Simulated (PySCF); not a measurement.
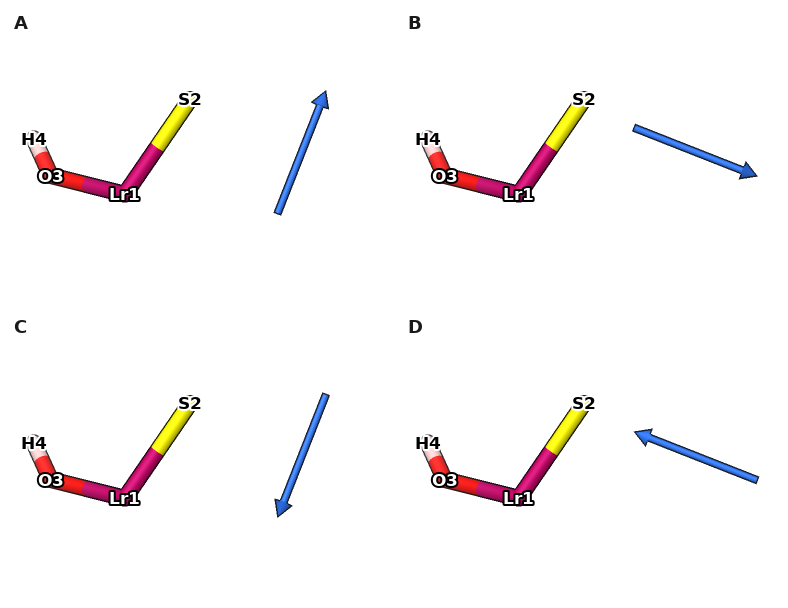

The same molecule four times, each with an arrow. Charge 0, singlet. The computed structure is the end point of a PBE/RSC97/def2-SVP with core potentials optimisation. Properties computed with RKS-based PBE, Lr Stuttgart RSC 1997 with ECP60, S def2-SVP, O def2-SVP, H def2-SVP; scalar-relativistic core potentials; density fitting (PySCF 2.14.0).

Which arrow points along the dipole moment, from the negative to the positive end?

Answer. C. The dipole moment is 5.89 D; it points from the side of S2 to the side of Lr1, O3 (the outermost atoms at the two ends).

The search tried a few shapes and spins; others may lie lower.

The PySCF run behind this (4 atoms in its input) took 85 s on 4 threads (processor not recorded).
